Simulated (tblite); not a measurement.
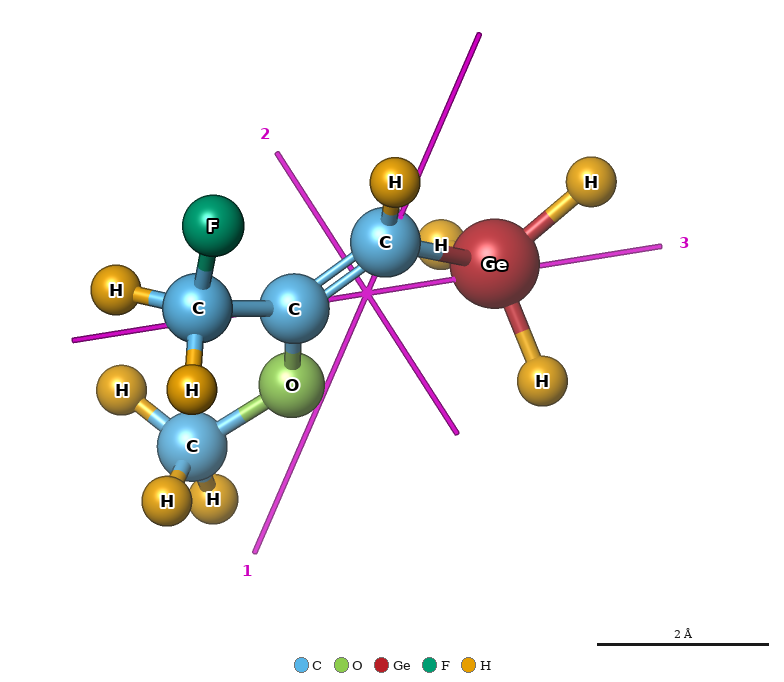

The three principal axes of inertia are drawn and numbered. Distant atoms are faded towards the background colour. Computed geometry: GFN2-xTB optimisation. A GFN2-xTB frequency run at this geometry shows a minimum. Masses are those of the most abundant isotopes; constants are for the rigid equilibrium geometry.

Which line is the a axis (least moment of inertia), which b and which c?

a is line 3, b is line 1, c is line 2; the moments are 193, 538, 718 u Å².

What kind of rotor is it, and what are its rotational constants in MHz?

An asymmetric top (C1): A = 2612, B = 940, C = 704 MHz. Ray's parameter κ is −0.75, nearer the prolate limit.

The GFN2-xTB harmonic vibrations run behind this (16 atoms in its input) needed 1.4 s of wall time on one thread of Intel Xeon at 2.5 GHz, with a peak memory of 0.18 GiB. The host was shared, so the time is rough.
